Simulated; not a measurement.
# Ba3PbO (model cell, started as antiperovskite): following an unstable mode, part 2 of 3

Wanted: the energy along a soft mode of Ba3PbO (model cell, started as antiperovskite) and the structure at the end.

DFT PBEsol, scalar-relativistic, plane waves, PAW; PAW set soft_1.

So far, highest frequency on the path or at a solved wavevector (cm⁻¹): step 2 (the dispersion) 284. Also lowest frequency on the path (cm⁻¹): step 2 -14.1.

The structure was built from a prototype and need not be the compound's stable phase.

**5. Energy along the mode, all amplitudes (two of the runs are shown above)**

An imaginary frequency means negative curvature, so the energy should fall and then rise again as anharmonic terms take over.

Numbers from this step:

* depth at the lowest point sampled: 0.283 meV/atom
* largest atomic shift at that point: 0.14 Å

The energy from the parent by largest atomic shift:

```csv
largest atomic shift (Å),energy from the parent (meV/atom)
0.000,0
0.040,-0.033
0.080,-0.12
0.140,-0.283
0.220,-0.254
0.320,1.13
0.450,7.98
```

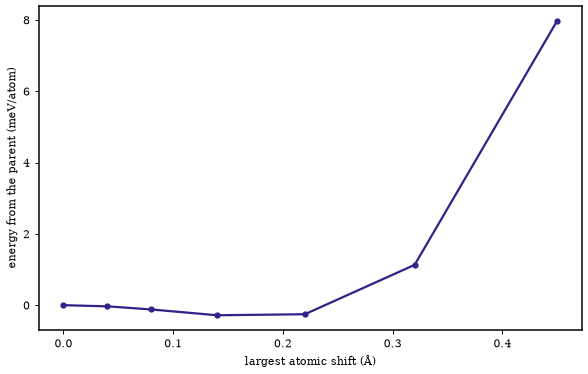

Energy from the parent, plotted against largest atomic shift.

Displacement at unit largest shift by atom:

```csv
atom,x (Å),y (Å),z (Å),size
Pb1,0.00,0.00,0.00,0.00
Pb2,0.00,0.00,0.00,0.00
O3,0.00,0.00,0.00,0.00
O4,0.00,0.00,0.00,0.00
Ba5,1.00,0.00,0.00,1.00
Ba6,-1.00,0.00,0.00,1.00
Ba7,0.00,0.00,0.00,0.00
Ba8,0.00,0.00,0.00,0.00
Ba9,0.00,0.00,-1.00,1.00
Ba10,0.00,0.00,1.00,1.00
```

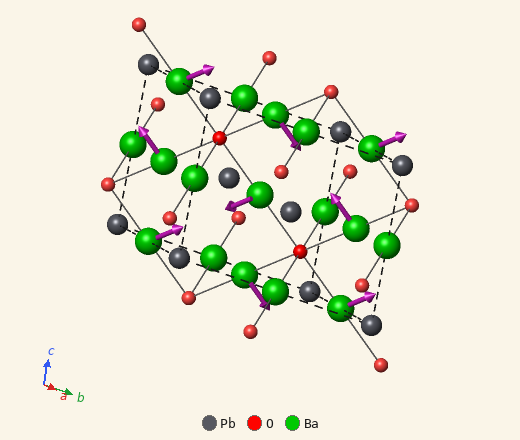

Displacement at unit largest shift as arrows, the longest 1 Å. Some periodic images of atoms are drawn too.

The lowest of the steps tried is at 0.14 Å, 0.283 meV/atom below the parent; the bottom of the well need not coincide with a step.

**6. Relaxation from the frozen mode**

Starting from the lowest point found, all atoms and the cell are let go, so that strain and other modes of the same symmetry can join in.

File input.yaml:

```yaml
crystal:
  lattice:
    - [5.4139058655, 5.4139058655, 0.0]
    - [5.4139058655, 0.0, 5.4139058655]
    - [5.4139058655, 0.0, -5.4139058655]
  atoms:
    - { symbol: Pb, position: [0.0, 0.5, 0.5] }
    - { symbol: Pb, position: [0.0, 0.0, 0.0] }
    - { symbol: O, position: [0.5, 0.25, 0.75] }
    - { symbol: O, position: [0.5, 0.75, 0.25] }
    - { symbol: Ba, position: [0.5, 0.012929667, 1.012929667] }
    - { symbol: Ba, position: [0.5, 0.487070333, 0.487070333] }
    - { symbol: Ba, position: [0.0, 0.0, 0.5] }
    - { symbol: Ba, position: [0.0, 0.5, 0.0] }
    - { symbol: Ba, position: [0.5, -0.012929667, 0.512929667] }
    - { symbol: Ba, position: [0.5, 0.512929667, -0.012929667] }
kpoints:
  mp_grid: { grid: [8, 8, 8] }
hamiltonian:
  xc: pbesol
  pseudopotentials: { kind: paw, paw: { folder: soft_1 }, xc_functional: pbe }
scf:
  occupations: { method: methfessel_paxton, width: 0.2 }
output:
  forces: true
  stress: true
  eigenvalues: true
relax:
  adjacent_minimum: "off"
  f_tol: 0.002
  max_steps: 120
  cell: { stress_tol: 0.03 }
```

On the command line:

```console
$ dft run input.yaml --threads 8 --pin off --max-ram 16384MiB --backend cpu --events-out ev --progress --plain --runs-dir out
```

Numbers of over 12 decimals in the logs are rounded to 6 here.

The program printed:

```text
[...]
Crystal: 10 atoms, lattice volume = 317.367 Å³
Basis set: ecut = 420 eV, 6183 PW (Γ), exchange–correlation on 108×108×108 points (8 copies of the dense FFT grid, shifted against one another)
Bands: 60, of which v1, the nominal top of the filled ones, is band 50 counted from 1 (49 counted from 0)
Symmetry: 16 space group operations
[...]
k-points: 59 of 512
[...]
SCF iter   1: F=—  HF=-59829.222443 eV  |F-HF|=—  |Δ(HF+E_count)|=         —  Δρ=9.55e-2  dr2=3.52e1  ethr=3.10e-3  ⟨swp⟩=12.6  Hψ=19332  notcnv=0
[...]
SCF iter   9: F=-59821.956115 eV  HF=-59821.956115 eV  |F-HF|=3.53e-8  |Δ(HF+E_count)|=   1.14e-6  S|Δr|=    0.00e0  Δρ=4.66e-6  dr2=7.83e-8  ethr=1.00e-10  ⟨swp⟩=12.9  Hψ=21001  notcnv=0
SCF 1 converged in 9 iterations: F = -59821.956115 eV  dr2 = 7.83e-8
[...]
relax step   1: F+E_penalty+E_count = -59821.95611474 eV  Δ(F+E_penalty+E_count) = +0.000e0 eV  max|allowed force component| = 6.670e-3 eV/Å  Δτ_max = 0.0000 Å  P = +0.008 GPa  Ω = 317.367 Å³  (9 SCF iters, dr2 threshold 1.00e-7 eV, accepted)
Crystal: 10 atoms, lattice volume = 317.468 Å³
Basis set: ecut = 420 eV, 6191 PW (Γ), exchange–correlation on 108×108×108 points (8 copies of the dense FFT grid, shifted against one another)
[...]
SCF iter   6: F=-59821.956258 eV  HF=-59821.956258 eV  |F-HF|=6.40e-10  |Δ(HF+E_count)|=   2.55e-9  S|Δr|=    0.00e0  Δρ=5.50e-7  dr2=1.79e-9  ethr=7.66e-12  ⟨swp⟩=4.1  Hψ=10707  notcnv=0
SCF 2 converged in 6 iterations: F = -59821.956258 eV  dr2 = 1.79e-9
relax step   2: F+E_penalty+E_count = -59821.95625799 eV  Δ(F+E_penalty+E_count) = -1.432e-4 eV  max|allowed force component| = 6.780e-3 eV/Å  Δτ_max = 0.0045 Å  P = -0.005 GPa  Ω = 317.468 Å³  energy of the carried Pulay correction = -4.686e-5 eV  (6 SCF iters, dr2 threshold 7.66e-9 eV, accepted)
Crystal: 10 atoms, lattice volume = 317.294 Å³
Basis set: ecut = 420 eV, 6199 PW (Γ), exchange–correlation on 108×108×108 points (8 copies of the dense FFT grid, shifted against one another)
[...]
SCF iter   7: F=-59821.956804 eV  HF=-59821.956804 eV  |F-HF|=1.19e-9  |Δ(HF+E_count)|=   5.05e-9  S|Δr|=    0.00e0  Δρ=5.46e-7  dr2=2.39e-9  ethr=2.87e-12  ⟨swp⟩=3.2  Hψ=13843  notcnv=0
SCF 3 converged in 7 iterations: F = -59821.956804 eV  dr2 = 2.39e-9
relax step   3: F+E_penalty+E_count = -59821.95680396 eV  Δ(F+E_penalty+E_count) = -5.460e-4 eV  max|allowed force component| = 4.717e-3 eV/Å  Δτ_max = 0.0227 Å  P = +0.017 GPa  Ω = 317.294 Å³  energy of the carried Pulay correction = +3.426e-5 eV  (7 SCF iters, dr2 threshold 2.87e-9 eV, accepted)
[...]
relax step   4: F+E_penalty+E_count = -59821.95697231 eV  Δ(F+E_penalty+E_count) = -1.684e-4 eV  max|allowed force component| = 1.589e-3 eV/Å  Δτ_max = 0.0161 Å  P = -0.001 GPa  Ω = 317.446 Å³  energy of the carried Pulay correction = -3.678e-5 eV  (8 SCF iters, dr2 threshold 3.22e-9 eV, accepted)
[...]
relax step   5: F+E_penalty+E_count = -59821.95701531 eV  Δ(F+E_penalty+E_count) = -4.300e-5 eV  max|allowed force component| = 4.999e-4 eV/Å  Δτ_max = 0.0100 Å  P = +0.005 GPa  Ω = 317.402 Å³  energy of the carried Pulay correction = -1.606e-5 eV  (8 SCF iters, accepted)
[...]
relax step   6: F+E_penalty+E_count = -59821.95698795 eV  Δ(F+E_penalty+E_count) = +2.736e-5 eV  max|allowed force component| = 1.918e-5 eV/Å  Δτ_max = 0.0022 Å  P = -0.003 GPa  Ω = 317.466 Å³  energy of the carried Pulay correction = -4.595e-5 eV  (8 SCF iters, accepted)
[...]
SCF iter   5: F=-59821.957030 eV  HF=-59821.957030 eV  |F-HF|=1.46e-11  |Δ(HF+E_count)|=  7.28e-12  S|Δr|=    0.00e0  Δρ=3.78e-8  dr2=3.44e-12  ethr=1.00e-12  ⟨swp⟩=4.2  Hψ=10465  notcnv=0
SCF 7 converged in 5 iterations: F = -59821.957030 eV  dr2 = 3.44e-12
relax step   7: F+E_penalty+E_count = -59821.95703018 eV  Δ(F+E_penalty+E_count) = -4.223e-5 eV  max|allowed force component| = 1.909e-5 eV/Å  Δτ_max = 0.0000 Å  P = -0.003 GPa  Ω = 317.466 Å³  stress off target by 3.04e-3 GPa  SCF on the basis re-selected at this cell (its energy is not comparable with the rows above)  (5 SCF iters)
basis re-selected at this cell: Δ(F+E_penalty+E_count) = -4.223e-5 eV, ΔP = +0.000 GPa vs the last step (what re-selecting the basis moved, of the pressure what is left beyond the Pulay correction that the steps carried, after the strain that the cell walked since its last selection, with what the two solves' SCF thresholds leave and, on support functions, any second-order correction that the steps lacked; it is no m [...]
SCF converged after 5 iterations
[...]
Free energy (F): -59821.957030 eV
[...]
Internal energy: -59821.968599 eV  (E = F + TS)
E sigma→0 (E₀):  -59821.959922 eV
Entropy (-TS):   0.011569 eV (1.157 meV/atom)
Fermi energy:    9.713467 eV
[...]
--- Forces (eV/Å), atoms counted from 1 ---
  atom   1  Pb     0.00000000     0.00000000     0.00000000
  atom   2  Pb     0.00000000    -0.00000000    -0.00000000
  atom   3  O     -0.00000000     0.00000000     0.00000000
  atom   4  O     -0.00000000    -0.00000000    -0.00000000
  atom   5  Ba     0.00001909    -0.00000000     0.00000000
  atom   6  Ba    -0.00001909     0.00000000    -0.00000000
  atom   7  Ba    -0.00000000     0.00000000    -0.00000000
  atom   8  Ba    -0.00000000    -0.00000000     0.00000000
  atom   9  Ba     0.00000000    -0.00000000    -0.00001909
  atom  10  Ba     0.00000000     0.00000000     0.00001909
  max |Σ_I F_I| component: 2.60e-18 eV/Å
--- Stress (GPa, compression-positive) ---
       -0.003042      -0.000000       0.000000
       -0.000000      -0.001915       0.000000
        0.000000       0.000000      -0.003042
  P = ⅓ Tr σ = -0.0027 GPa (-0.027 kbar)
--- Band table (eV; the first three rows and the last of 59) ---
  k-point 0: bands = [... 46 lower, 9.5622, 9.5623, 9.6657, 9.8995, 9.9105, 9.9105, 10.1839, 10.1839, ... 6 higher]
  k-point 1: bands = [... 46 lower, 9.4056, 9.4424, 9.5425, 9.5479, 9.8925, 9.9100, 10.1864, 10.4442, ... 6 higher]
  k-point 2: bands = [... 46 lower, 9.1973, 9.2451, 9.3213, 9.3634, 10.0366, 10.0496, 10.4520, 10.8996, ... 6 higher]
  k-point 58: bands = [... 46 lower, 8.4704, 8.5141, 9.1201, 9.1201, 10.2550, 11.0108, 11.4544, 11.4544, ... 6 higher]
--- Relaxed structure (6 steps of the walk, 6 accepted, 1 SCFs on fresh bases) ---
  F+E_penalty+E_count = -59821.95703018 eV   max|allowed force component| = 1.909e-5 eV/Å   (the final SCF, on the basis selected at the relaxed cell)
  cell:  # Å, volume = 317.4658 Å³
    - [5.409681, 5.424048, 0.0]
    - [5.409681, 0, 5.409681]
    - [5.409681, 0, -5.409681]
  atoms:
    - { symbol: Pb, position: [0, 0.500000, 0.500000] }
    - { symbol: Pb, position: [0, 0, 0] }
    - { symbol: O, position: [0.5, 0.250000, 0.750000] }
    - { symbol: O, position: [0.5, 0.750000, 0.250000] }
    - { symbol: Ba, position: [0.5, 0.017636, 1.017636] }
    - { symbol: Ba, position: [0.5, 0.482364, 0.482364] }
    - { symbol: Ba, position: [0, 0.0, 0.500000] }
    - { symbol: Ba, position: [0, 0.500000, 0.0] }
    - { symbol: Ba, position: [0.5, -0.017636, 0.517636] }
    - { symbol: Ba, position: [0.5, 0.517636, -0.017636] }
```

It took 1.7 min on 8 threads of Arm Neoverse V1, shared host; peak memory 1.8 GiB; 14 min of CPU time.

Relaxation path:

```csv
step,energy less that of the first step (eV),largest force component (eV/Å),pressure (GPa),volume (Å³)
1,0.0000,0.0067,0.01,317.37
2,-0.0001,0.0068,0.00,317.47
3,-0.0007,0.0047,0.02,317.29
4,-0.0009,0.0016,0.00,317.45
5,-0.0009,0.0005,0.01,317.40
6,-0.0009,0.0000,0.00,317.47
7*,-0.0009,0.0000,0.00,317.47
```

Relaxation steps marked * repeat the geometry before them on a plane-wave basis chosen anew for their cell, so energy and pressure can jump there.

Forces are held to the 16 operations that the run works with; a distortion that breaks them can't arise in this run.

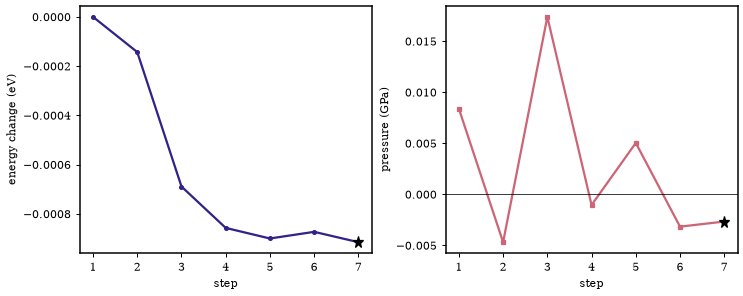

Energy and pressure along the relaxation. Stars mark steps on a basis chosen anew.

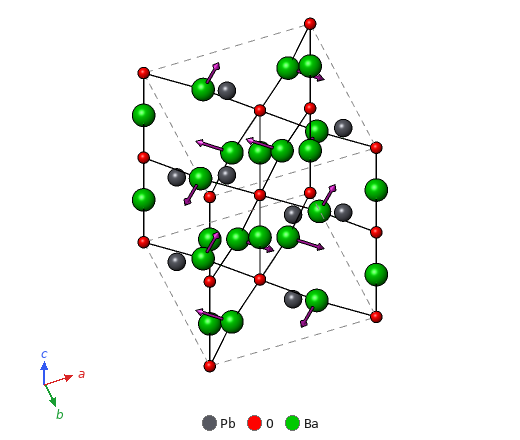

Displacements in the relaxation, exaggerated, measured against the changing cell; the longest in the cell stands for 0.05 Å. Some periodic images of atoms are drawn too.

```csv
"conventional cell, symmetrised",before,after,change
a (Å),7.656,7.650,-0.1 %
b (Å),7.656,7.650,-0.1 %
c (Å),10.828,10.848,+0.2 %
volume (Å³/atom),31.74,31.75,+0.0 %
```

The atoms that moved most (Å, as changes of fractional coordinates times the final cell):

```csv
atom,dx,dy,dz,length
Ba9,0.000,0.000,-0.051,0.051
Ba10,0.000,0.000,0.051,0.051
Ba5,0.051,0.000,0.000,0.051
Ba6,-0.051,0.000,0.000,0.051
```

Numbers from this step:

* pressure: -0.002666 GPa
* volume per atom: 31.75 Å³

The distorted start has space group I4/mcm; the relaxation ends in I4/mcm.

**7. The new phase in its own primitive cell**

The relaxed structure is symmetrised, reduced to its primitive cell and relaxed tightly, as its phonons need.

input.yaml, the sections that differ from step 6:

```yaml
crystal:
  lattice:
    - [-3.825222452, 3.825222452, 5.4240478242]
    - [3.825222452, -3.825222452, 5.4240478242]
    - [3.825222452, 3.825222452, -5.4240478242]
  atoms:
    - { symbol: Pb, position: [0.25, 0.75, 0.5] }
    - { symbol: Pb, position: [0.75, 0.25, 0.5] }
    - { symbol: O, position: [0.0, 0.0, 0.0] }
    - { symbol: O, position: [0.5, 0.5, 0.0] }
    - { symbol: Ba, position: [0.7323639402, 0.2323639402, 0.9647278803] }
    - { symbol: Ba, position: [0.2676360598, 0.7676360598, 0.0352721197] }
    - { symbol: Ba, position: [0.25, 0.25, 0.0] }
    - { symbol: Ba, position: [0.75, 0.75, 0.0] }
    - { symbol: Ba, position: [0.2323639402, 0.2676360598, 0.5] }
    - { symbol: Ba, position: [0.7676360598, 0.7323639402, 0.5] }
relax:
  adjacent_minimum: "off"
  f_tol: 0.001
  max_steps: 60
  cell: { stress_tol: 0.01 }
# kpoints, hamiltonian, scf, output: as in step 6
```

The program printed:

```text
[...]
Crystal: 10 atoms, lattice volume = 317.466 Å³
Basis set: ecut = 420 eV, 6199 PW (Γ), exchange–correlation on 108×108×108 points (8 copies of the dense FFT grid, shifted against one another)
Bands: 60, of which v1, the nominal top of the filled ones, is band 50 counted from 1 (49 counted from 0)
Symmetry: 16 space group operations
[...]
k-points: 59 of 512
[...]
- { symbol: Pb, position: [0.75, 0.25, 0.5] }
    - { symbol: O, position: [0.0, 0.0, 0.0] }
    - { symbol: O, position: [0.5, 0.5, 0.0] }
    - { symbol: Ba, position: [0.732364, 0.232364, 0.96472788035] }
    - { symbol: Ba, position: [0.267636, 0.767636059825, 0.035272] }
    - { symbol: Ba, position: [0.25, 0.25, 0.0] }
    - { symbol: Ba, position: [0.75, 0.75, 0.0] }
    - { symbol: Ba, position: [0.232363940175, 0.267636059825, 0.5] }
    - { symbol: Ba, position: [0.767636059825, 0.732364, 0.5] }
[key lines of the parts left out:]
SCF converged after 6 iterations
Free energy (F): -59821.957030 eV
Fermi energy:    9.713467 eV
P = ⅓ Tr σ = -0.0027 GPa (-0.027 kbar)
```

Run time: 35 s. Hardware: 8 threads; peak memory 1.8 GiB.

Little changed from the start: no atom moved by 0.005 Å and no cell edge by 0.1 %.

This step gave:

- pressure: -0.002665 GPa

The largest force component left is 0.014 meV/Å and the pressure is -0.003 GPa, within the tolerances set. The cell now holds 31.75 Å³/atom.

(Part 2 of 3 ends here.)

[Logs are printed without paths, hosts, clocks, repeated set-up lines and the standing remarks that a program may print on its own settings, such as how far it seeks lower states.]

[Hosts, paths, dates, database ids (printed as entryN), source tags and the programs' standing remarks are cut or masked in the printed files.]
